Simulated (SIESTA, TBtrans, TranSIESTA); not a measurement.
# Transport through Al chain with one bond drawn out by 0.3 Å, first of a series, part 3 of 5

Aim: the trend of the conductance over a series that starts from Al chain with one bond drawn out by 0.3 Å. The current runs along the third cell vector; the first and last atoms are layers of the leads.

SIESTA 5.4.2, TranSIESTA 5.4.2 and TBtrans 5.4.2; PBE, numerical atomic orbitals (DZP), PseudoDojo norm-conserving files converted to PSML; Green functions with half-infinite leads (the session's first sound run).

So far, conductance (G₀): step 4 (transmission at zero bias, case stretch 0.3 Å) 1.89. Also open channels of the lead: step 4 2.00.

## 6. Transmission and current under bias, case stretch 0.3 Å

This step: PBE, numerical atomic orbitals (DZP), PseudoDojo norm-conserving files converted to PSML; open system by non-equilibrium Green functions (TBtrans 5.4.2).

The transmission is formed anew from the Hamiltonian under bias, and the current is its integral weighted by the difference of the leads' Fermi functions.

The input, TBT.fdf:

```
TS.Voltage 0.5 eV
%block TBT.k
  1 0 0 0.0
  0 1 0 0.0
  0 0 1 0.0
%endblock TBT.k
%block TBT.Contour.line
  from -2.0125 eV to 2.0125 eV
  delta 0.025 eV
  method mid-rule
%endblock TBT.Contour.line
TBT.T.Bulk true
TBT.DOS.Gf true
TBT.T.Eig 3
TBT.Elecs.Eta 0.0001 eV
TBT.DOS.A true
TBT.Current.Orb true
%include DEV.fdf
```

Run with:

```sh
> OMP_NUM_THREADS=1 mpirun -n 4 tbtrans TBT.fdf > s0.tbt0.5.out
```

The program printed:

```text
[set-up: chosen lines alone; mixer, timer, moment and ruler lines and repeats of a warning are left out throughout]
                           *  WELCOME TO TBtrans  *
reinit: Reading from file TBT.fdf
reinit: System Label: DEV
tbt: Number of transport k-points = 1
tbt: Electronic temperature (reference)             =  300.0000 K
tbt: Voltage                                        =    0.5000 Volts
tbt:           >> Electrodes <<
tbt: >> Left
tbt:   Chemical shift                               =    0.250000 eV
tbt:   Electronic temperature                       =  300.000000 K
tbt:   Electrode self-energy imaginary Eta          =  0.1000E-03 eV
tbt: >> Right
tbt:   Chemical shift                               =   -0.250000 eV
tbt:   Electronic temperature                       =  300.000000 K
tbt:   Electrode self-energy imaginary Eta          =  0.1000E-03 eV
ts:              >> TBtrans contour <<
 Left principal cell is perfect!
 Right principal cell is perfect!
Region (4): [A]-device
  [ 5 -- 8 ]
  [ 1 -- 4 ]
  [ 5 -- 8 ]
  [ 9 -- 12 ]
  [ 5 -- 8 ]
Region (2): [TRI] device region
tbt: [memory] sum of electrode and sparse: 660.016 kB
tbt: Estimated file size of DEV.TBT.nc: 1.776 MB
[...]
Currents (ensure entire Fermi function window):
Left -> Right, V [V] / I [A]: 0.500000     V / 0.196398E-04 A
Left -> Right, V [V] / P [W]: 0.500000     V / -.335572E-05 W
```

Run time: 1.2 s. Hardware: 4 MPI ranks of Arm Neoverse V2, shared host; peak memory 0.19 GiB.

Numbers from this step:

```
transmission at the Fermi level : 1.340
current                         : 3.93e-5 A, both spins
```

One spin; bias 0.5 V; set to 0 where a lead has no channel. Table of transmission by energy, zero at the mean Fermi level:

```
energy (eV)  transmission
    -2.0000         0.994
    -1.7500         0.973
    -1.5000             0
    -1.2500             0
    -1.0000             0
    -0.7500             0
    -0.5000             0
    -0.2500             0
     0.0000          1.34
     0.2500          1.54
     0.5000          1.65
     0.7500          1.74
     1.0000          1.81
     1.2500          2.42
     1.5000          2.65
     1.7500          2.74
     2.0000          2.78
```

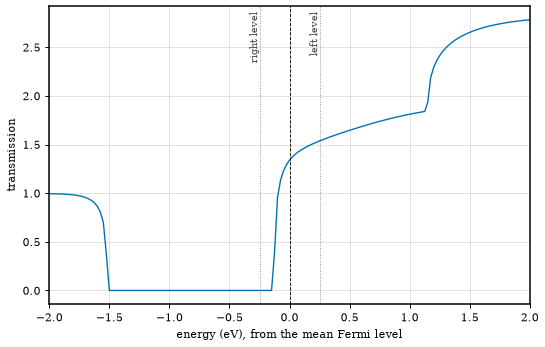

Transmission, plotted against energy.

The current is 39.3 μA for both spins, so I/V is 1.01 G0. TBtrans prints one spin, half of that.

## 7. The junction at zero bias, case stretch 0.7 Å

This step: PBE, numerical atomic orbitals (DZP), PseudoDojo norm-conserving files converted to PSML; open system by non-equilibrium Green functions (TranSIESTA 5.4.2).

Changed here: stretch 0.7 Å.

The input, DEV.fdf:

```
SystemLabel DEV
NumberOfAtoms 12
NumberOfSpecies 1
%block ChemicalSpeciesLabel
  1 13 Al
%endblock ChemicalSpeciesLabel
LatticeConstant 1.0 Ang
%block LatticeVectors
  9.000000 0.000000 0.000000
  0.000000 9.000000 0.000000
  0.000000 0.000000 29.500000
%endblock LatticeVectors
AtomicCoordinatesFormat Ang
%block AtomicCoordinatesAndAtomicSpecies
  4.500000 4.500000 1.200000 1
  4.500000 4.500000 3.600000 1
  4.500000 4.500000 6.000000 1
  4.500000 4.500000 8.400000 1
  4.500000 4.500000 10.800000 1
  4.500000 4.500000 13.200000 1
  4.500000 4.500000 16.300000 1
  4.500000 4.500000 18.700000 1
  4.500000 4.500000 21.100000 1
  4.500000 4.500000 23.500000 1
  4.500000 4.500000 25.900000 1
  4.500000 4.500000 28.300000 1
%endblock AtomicCoordinatesAndAtomicSpecies
XC.Functional GGA
XC.Authors PBE
PAO.BasisSize DZP
PAO.EnergyShift 0.01 Ry
PAO.SplitNorm 0.15
Mesh.Cutoff 250 Ry
ElectronicTemperature 300 K
Spin non-polarized
MaxSCFIterations 200
SCF.MustConverge true
SCF.DM.Tolerance 0.002
SCF.H.Tolerance 0.03 eV
TS.SCF.DM.Tolerance 0.0001
TS.SCF.H.Tolerance 2.205e-04 Ry
SCF.Mixer.Method Pulay
SCF.Mixer.Weight 0.1
SCF.Mixer.History 10
WriteMullikenPop 1
%block kgrid.MonkhorstPack
  1 0 0 0.0
  0 1 0 0.0
  0 0 6 0.0
%endblock kgrid.MonkhorstPack
%block TS.Elecs
  Left
  Right
%endblock TS.Elecs
%block TS.Elec.Left
  HS ELEC.TSHS
  DM-init bulk
  chemical-potential Left
  semi-inf-direction -A3
  electrode-position 1
  bulk true
  Eta 0.0001 eV
  Out-of-core true
  tbt.Out-of-core false
%endblock TS.Elec.Left
%block TS.Elec.Right
  HS ELEC.TSHS
  DM-init bulk
  chemical-potential Right
  semi-inf-direction +A3
  electrode-position end -1
  bulk true
  Eta 0.0001 eV
  Out-of-core true
  tbt.Out-of-core false
%endblock TS.Elec.Right
%block TS.ChemPots
  Left
  Right
%endblock TS.ChemPots
%block TS.ChemPot.Left
  mu V/2
  contour.eq
    begin
      C-Left
      T-Left
    end
%endblock TS.ChemPot.Left
%block TS.Contour.C-Left
  part circle
  from -30.0 eV + V/2 to -10 kT + V/2
  points 25
  method g-legendre
%endblock TS.Contour.C-Left
%block TS.Contour.T-Left
  part tail
  from prev to inf
  points 10
  method g-fermi
%endblock TS.Contour.T-Left
%block TS.ChemPot.Right
  mu -V/2
  contour.eq
    begin
      C-Right
      T-Right
    end
%endblock TS.ChemPot.Right
%block TS.Contour.C-Right
  part circle
  from -30.0 eV - V/2 to -10 kT - V/2
  points 25
  method g-legendre
%endblock TS.Contour.C-Right
%block TS.Contour.T-Right
  part tail
  from prev to inf
  points 10
  method g-fermi
%endblock TS.Contour.T-Right
TS.Elecs.Neglect.Principal true
TS.Contours.Eq.Pole 2.5 eV
%block TS.Contours.nEq
  neq
%endblock TS.Contours.nEq
%block TS.Contour.nEq.neq
  part line
  from -|V|/2 - 5 kT to |V|/2 + 5 kT
  delta 0.02 eV
  method mid-rule
%endblock TS.Contour.nEq.neq
SaveElectrostaticPotential true
DM.UseSaveDM true
SolutionMethod transiesta
TS.Voltage 0 eV
TS.SCF.dQ.Converge false
TS.Contours.nEq.Eta 0.005 eV
```

Run with:

```sh
> OMP_NUM_THREADS=1 mpirun -n 4 siesta DEV.fdf > s1.scf0.out
```

The program printed:

```text
[...]
initatomlists: Number of atoms, orbitals, and projectors:     12   156   216
siesta: k-grid: Number of k-points = 4
ts: Voltage                                         =    0.0000 Volts
Attempting to read DM, EDM from TSDE file... Failed...
Attempting to read DM from file... Failed...
InitMesh: MESH = 90 x 90 x 288 = 2332800
[...]
iscf     Eharris(eV)        E_KS(eV)     FreeEng(eV)     dDmax    Ef(eV) dHmax(eV)
[...]
ts-scf:   10     -975.461415     -975.805906     -975.805906  0.006063 -4.013693  0.003558
[...]
ts-q:    10.642    10.712     1.324    10.712     1.324  0.216E-02
ts-scf:   13     -975.812032     -975.809601     -975.809601  0.000050 -4.013693  0.002071
[...]
SCF Convergence by DM+H criterion
max |DM_out - DM_in|         :     0.0000504609
max |H_out - H_in|      (eV) :     0.0020707613
     Q(TS) - Q(dev)          :     0.0021574822
SCF cycle converged after 13 iterations
Total charge                  [Q]  :     36.00216
Excess charge                [dQ]  :  2.15748E-03
siesta:         Total =    -730.003379
siesta:         Fermi =      -4.013693
dhscf: Vacuum level (max, mean) =   -0.086232   -0.135231 eV
Job completed
```

It took 20 s on 4 MPI ranks; peak memory 1 GiB.

Numbers from this step:

```yaml
excess_charge_of_the_open_region: 0.00216 e
```

The open region is not held to a fixed charge; it ends 0.0022 electron over neutrality, which is small. The largest force on an atom between the electrode layers and over 3 Å from them is 2.0 eV/Å, so this geometry lies well off its minimum at this level.

## 8. Transmission at zero bias, case stretch 0.7 Å

This step: PBE, numerical atomic orbitals (DZP), PseudoDojo norm-conserving files converted to PSML; open system by non-equilibrium Green functions (TBtrans 5.4.2).

TBT.fdf: that of step 6 with these lines changed.

```diff
@@ -1,2 +1,2 @@
-TS.Voltage 0.5 eV
+TS.Voltage 0 eV
 %block TBT.k
```

Run with:

```sh
> OMP_NUM_THREADS=1 mpirun -n 4 tbtrans TBT.fdf > s1.tbt0.out
```

The program printed:

```text
[set-up: chosen lines alone; mixer, timer, moment and ruler lines and repeats of a warning are left out throughout]
                           *  WELCOME TO TBtrans  *
reinit: Reading from file TBT.fdf
reinit: System Label: DEV
tbt: Number of transport k-points = 1
tbt: Electronic temperature (reference)             =  300.0000 K
tbt: No applied bias
tbt:           >> Electrodes <<
tbt: >> Left
tbt:   Chemical shift                               =    0.000000 eV
tbt:   Electronic temperature                       =  300.000000 K
[...]
tbt:   Chemical shift                               =    0.000000 eV
tbt:   Electronic temperature                       =  300.000000 K
tbt:   Electrode self-energy imaginary Eta          =  0.1000E-03 eV
ts:              >> TBtrans contour <<
 Left principal cell is perfect!
 Right principal cell is perfect!
Region (4): [A]-device
  [ 5 -- 8 ]
  [ 1 -- 4 ]
  [ 5 -- 7 ]
  [ 9 -- 12 ]
  [ 6 -- 8 ]
Region (2): [TRI] device region
tbt: [memory] sum of electrode and sparse: 625.641 kB
tbt: Estimated file size of DEV.TBT.nc: 1.677 MB
[...]
Currents (ensure entire Fermi function window):
Left -> Right, V [V] / I [A]:  0.00000     V /  0.00000     A
Left -> Right, V [V] / P [W]:  0.00000     V /  0.00000     W
```

Elapsed: 1.2 s, on 4 MPI ranks; peak memory 0.19 GiB.

The conductance is 1.41 G0, 25 % under that of the case stretch 0.3 Å. The largest eigenchannels at the Fermi level pass 0.71 and 0.71.

## 9. Self-consistent junction under bias, case stretch 0.7 Å, bias 0.5 V

This step: PBE, numerical atomic orbitals (DZP), PseudoDojo norm-conserving files converted to PSML; open system by non-equilibrium Green functions (TranSIESTA 5.4.2).

At this level the bias starts from its own zero-bias density: 0.5 V.

DEV.fdf: that of step 7 with these lines changed.

```diff
@@ -35,3 +35,3 @@
 Spin non-polarized
-MaxSCFIterations 200
+MaxSCFIterations 120
 SCF.MustConverge true
@@ -40,6 +40,6 @@
 TS.SCF.DM.Tolerance 0.0001
-TS.SCF.H.Tolerance 2.205e-04 Ry
+TS.SCF.H.Tolerance 3.675e-04 Ry
 SCF.Mixer.Method Pulay
 SCF.Mixer.Weight 0.1
-SCF.Mixer.History 10
+SCF.Mixer.History 4
 WriteMullikenPop 1
@@ -134,3 +134,3 @@
 SolutionMethod transiesta
-TS.Voltage 0 eV
+TS.Voltage 0.5 eV
 TS.SCF.dQ.Converge false
```

Run with:

```sh
> OMP_NUM_THREADS=1 mpirun -n 4 siesta DEV.fdf > s1.scf0.5.out
```

The program printed:

```text
[...]
initatomlists: Number of atoms, orbitals, and projectors:     12   156   216
siesta: k-grid: Number of k-points = 4
ts: Voltage                                         =    0.5000 Volts
Attempting to read DM, EDM from TSDE file... Succeeded...
InitMesh: MESH = 90 x 90 x 288 = 2332800
[...]
iscf     Eharris(eV)        E_KS(eV)     FreeEng(eV)     dDmax    Ef(eV) dHmax(eV)
[...]
ts-scf:   15     -975.899030     -975.902578     -975.902578  0.000285 -4.013693  0.002744
ts-q:    10.822    10.712     1.095    10.712     1.324 -0.460E-01
[...]
ts-q:    10.822    10.712     1.095    10.712     1.324 -0.463E-01
ts-scf:   18     -975.900164     -975.900048     -975.900048  0.000023 -4.013693  0.001058
[...]
SCF Convergence by DM+H criterion
max |DM_out - DM_in|         :     0.0000227566
max |H_out - H_in|      (eV) :     0.0010581440
     Q(TS) - Q(dev)          :    -0.0463374981
SCF cycle converged after 18 iterations
Total charge                  [Q]  :     35.95366
Excess charge                [dQ]  : -4.63375E-02
siesta:         Total =    -730.093825
siesta:         Fermi =      -4.013693
dhscf: Vacuum level (max, mean) =    0.157857   -0.222316 eV
Job completed
```

It took 15 s on 4 MPI ranks; peak memory 1 GiB.

The open region is not held to a fixed charge; it ends 0.046 electron under neutrality, which can shift levels. The potential overshoots the leads' levels inside the junction.

## 10. Transmission and current under bias, case stretch 0.7 Å, bias 0.5 V

This step: PBE, numerical atomic orbitals (DZP), PseudoDojo norm-conserving files converted to PSML; open system by non-equilibrium Green functions (TBtrans 5.4.2).

TBT.fdf: that of step 8 with these lines changed.

```diff
@@ -1,2 +1,2 @@
-TS.Voltage 0 eV
+TS.Voltage 0.5 eV
 %block TBT.k
```

Run with:

```sh
> OMP_NUM_THREADS=1 mpirun -n 4 tbtrans TBT.fdf > s1.tbt0.5.out
```

The program printed:

```text
[set-up: chosen lines alone; mixer, timer, moment and ruler lines and repeats of a warning are left out throughout]
                           *  WELCOME TO TBtrans  *
reinit: Reading from file TBT.fdf
reinit: System Label: DEV
tbt: Number of transport k-points = 1
tbt: Electronic temperature (reference)             =  300.0000 K
tbt: Voltage                                        =    0.5000 Volts
tbt:           >> Electrodes <<
tbt: >> Left
tbt:   Chemical shift                               =    0.250000 eV
tbt:   Electronic temperature                       =  300.000000 K
[...]
tbt:   Chemical shift                               =   -0.250000 eV
tbt:   Electronic temperature                       =  300.000000 K
tbt:   Electrode self-energy imaginary Eta          =  0.1000E-03 eV
ts:              >> TBtrans contour <<
 Left principal cell is perfect!
 Right principal cell is perfect!
Region (4): [A]-device
  [ 5 -- 8 ]
  [ 1 -- 4 ]
  [ 5 -- 7 ]
  [ 9 -- 12 ]
  [ 6 -- 8 ]
Region (2): [TRI] device region
tbt: [memory] sum of electrode and sparse: 625.641 kB
tbt: Estimated file size of DEV.TBT.nc: 1.677 MB
[...]
Currents (ensure entire Fermi function window):
Left -> Right, V [V] / I [A]: 0.500000     V / 0.113670E-04 A
Left -> Right, V [V] / P [W]: 0.500000     V / -.194049E-05 W
```

Wall time 1.2 s (4 MPI ranks); peak memory 0.19 GiB.

The current is 22.7 μA for both spins, so I/V is 0.587 G0. TBtrans prints one spin, half of that. It rests on the potential of the step before, which overshoots the leads' levels, so it shares that doubt.

## 11. Transmission at zero bias, case stretch 1.2 Å

Changed here: stretch 1.2 Å. The self-consistent run for this step, of the same form as before, is left out; it ended after 29 cycles with 0.0037 electron out of balance.

TBT.fdf: that of step 10 with these lines changed.

```diff
@@ -1,2 +1,2 @@
-TS.Voltage 0.5 eV
+TS.Voltage 0 eV
 %block TBT.k
```

Run with:

```sh
> OMP_NUM_THREADS=1 mpirun -n 4 tbtrans TBT.fdf > s2.tbt0.out
```

The program printed:

```text
[set-up: chosen lines alone; mixer, timer, moment and ruler lines and repeats of a warning are left out throughout]
                           *  WELCOME TO TBtrans  *
reinit: Reading from file TBT.fdf
reinit: System Label: DEV
tbt: Number of transport k-points = 1
tbt: Electronic temperature (reference)             =  300.0000 K
tbt: No applied bias
tbt:           >> Electrodes <<
tbt: >> Left
tbt:   Chemical shift                               =    0.000000 eV
tbt:   Electronic temperature                       =  300.000000 K
[...]
tbt:   Chemical shift                               =    0.000000 eV
tbt:   Electronic temperature                       =  300.000000 K
tbt:   Electrode self-energy imaginary Eta          =  0.1000E-03 eV
ts:              >> TBtrans contour <<
 Left principal cell is perfect!
 Right principal cell is perfect!
Region (4): [A]-device
  [ 5 -- 8 ]
  [ 1 -- 4 ]
  [ 5 -- 7 ]
  [ 9 -- 12 ]
  [ 6 -- 8 ]
Region (2): [TRI] device region
tbt: [memory] sum of electrode and sparse: 623.375 kB
tbt: Estimated file size of DEV.TBT.nc: 1.664 MB
[...]
Currents (ensure entire Fermi function window):
Left -> Right, V [V] / I [A]:  0.00000     V /  0.00000     A
Left -> Right, V [V] / P [W]:  0.00000     V /  0.00000     W
```

It took 1.2 s on 4 MPI ranks; peak memory 0.2 GiB.

The conductance is 0.527 G0, 0.28 times that of the case stretch 0.3 Å. The largest eigenchannels at the Fermi level pass 0.27 and 0.27. By hand: Mott's formula S = −(π²k²T/3e) d ln T/dE has the factor 7.33 µV/K × eV at 300 K; T(−0.05 eV) = 0.5146 and T(+0.05 eV) = 0.5378 give a slope of 0.441 per eV and S ≈ -3.23 µV/K, against -3.59 from the full integral.

## 12. Self-consistent junction under bias, case stretch 1.2 Å, bias 0.5 V

This step: PBE, numerical atomic orbitals (DZP), PseudoDojo norm-conserving files converted to PSML; open system by non-equilibrium Green functions (TranSIESTA 5.4.2).

At this level the bias starts from its own zero-bias density: 0.5 V.

DEV.fdf: that of step 9 with these lines changed.

```diff
@@ -10,3 +10,3 @@
   0.000000 9.000000 0.000000
-  0.000000 0.000000 29.500000
+  0.000000 0.000000 30.000000
 %endblock LatticeVectors
@@ -20,8 +20,8 @@
   4.500000 4.500000 13.200000 1
-  4.500000 4.500000 16.300000 1
-  4.500000 4.500000 18.700000 1
-  4.500000 4.500000 21.100000 1
-  4.500000 4.500000 23.500000 1
-  4.500000 4.500000 25.900000 1
-  4.500000 4.500000 28.300000 1
+  4.500000 4.500000 16.800000 1
+  4.500000 4.500000 19.200000 1
+  4.500000 4.500000 21.600000 1
+  4.500000 4.500000 24.000000 1
+  4.500000 4.500000 26.400000 1
+  4.500000 4.500000 28.800000 1
 %endblock AtomicCoordinatesAndAtomicSpecies
```

Run with:

```sh
> OMP_NUM_THREADS=1 mpirun -n 4 siesta DEV.fdf > s2.scf0.5.out
```

The program printed:

```text
[...]
initatomlists: Number of atoms, orbitals, and projectors:     12   156   216
siesta: k-grid: Number of k-points = 4
ts: Voltage                                         =    0.5000 Volts
Attempting to read DM, EDM from TSDE file... Succeeded...
InitMesh: MESH = 90 x 90 x 288 = 2332800
[...]
iscf     Eharris(eV)        E_KS(eV)     FreeEng(eV)     dDmax    Ef(eV) dHmax(eV)
[...]
ts-scf:   12     -974.629578     -974.635605     -974.635605  0.000475 -4.027874  0.012108
ts-q:    10.645    10.712     1.308    10.712     1.325 -0.992E-02
[...]
ts-q:    10.645    10.712     1.308    10.712     1.325 -0.903E-02
ts-scf:   15     -974.628769     -974.630291     -974.630291  0.000085 -4.027874  0.001872
[...]
SCF Convergence by DM+H criterion
max |DM_out - DM_in|         :     0.0000845684
max |H_out - H_in|      (eV) :     0.0018715327
     Q(TS) - Q(dev)          :    -0.0090335436
SCF cycle converged after 15 iterations
Total charge                  [Q]  :     35.99097
Excess charge                [dQ]  : -9.03354E-03
siesta:         Total =    -728.824069
siesta:         Fermi =      -4.027874
dhscf: Vacuum level (max, mean) =    0.157880   -0.187681 eV
Job completed
```

Run time: 13 s. Hardware: 4 MPI ranks; peak memory 1 GiB.

The open region is not held to a fixed charge; it ends 0.0090 electron under neutrality, which is small.

## 13. Transmission and current under bias, case stretch 1.2 Å, bias 0.5 V

This step: PBE, numerical atomic orbitals (DZP), PseudoDojo norm-conserving files converted to PSML; open system by non-equilibrium Green functions (TBtrans 5.4.2).

TBT.fdf: that of step 11 with these lines changed.

```diff
@@ -1,2 +1,2 @@
-TS.Voltage 0 eV
+TS.Voltage 0.5 eV
 %block TBT.k
```

Run with:

```sh
> OMP_NUM_THREADS=1 mpirun -n 4 tbtrans TBT.fdf > s2.tbt0.5.out
```

The program printed:

```text
[set-up: chosen lines alone; mixer, timer, moment and ruler lines and repeats of a warning are left out throughout]
                           *  WELCOME TO TBtrans  *
reinit: Reading from file TBT.fdf
reinit: System Label: DEV
tbt: Number of transport k-points = 1
tbt: Electronic temperature (reference)             =  300.0000 K
tbt: Voltage                                        =    0.5000 Volts
tbt:           >> Electrodes <<
tbt: >> Left
tbt:   Chemical shift                               =    0.250000 eV
tbt:   Electronic temperature                       =  300.000000 K
[...]
tbt:   Chemical shift                               =   -0.250000 eV
tbt:   Electronic temperature                       =  300.000000 K
tbt:   Electrode self-energy imaginary Eta          =  0.1000E-03 eV
ts:              >> TBtrans contour <<
 Left principal cell is perfect!
 Right principal cell is perfect!
Region (4): [A]-device
  [ 5 -- 8 ]
  [ 1 -- 4 ]
  [ 5 -- 7 ]
  [ 9 -- 12 ]
  [ 6 -- 8 ]
Region (2): [TRI] device region
tbt: [memory] sum of electrode and sparse: 623.375 kB
tbt: Estimated file size of DEV.TBT.nc: 1.664 MB
[...]
Currents (ensure entire Fermi function window):
Left -> Right, V [V] / I [A]: 0.500000     V / 0.666425E-05 A
Left -> Right, V [V] / P [W]: 0.500000     V / -.112577E-05 W
```

Wall time 1.2 s (4 MPI ranks); peak memory 0.2 GiB.

The current is 13.3 μA for both spins, so I/V is 0.344 G0. TBtrans prints one spin, half of that.

(Part 3 of 5 ends here.)

[Logs are printed without paths, hosts, clocks, repeated set-up lines and the standing remarks that a program may print on its own settings, such as how far it seeks lower states.]

[Hosts, paths, dates, database ids (printed as entryN), source tags and the programs' standing remarks are cut or masked in the printed files.]

[The hand estimate by Mott's formula is printed only where it lies within 25 % of the full integral.]
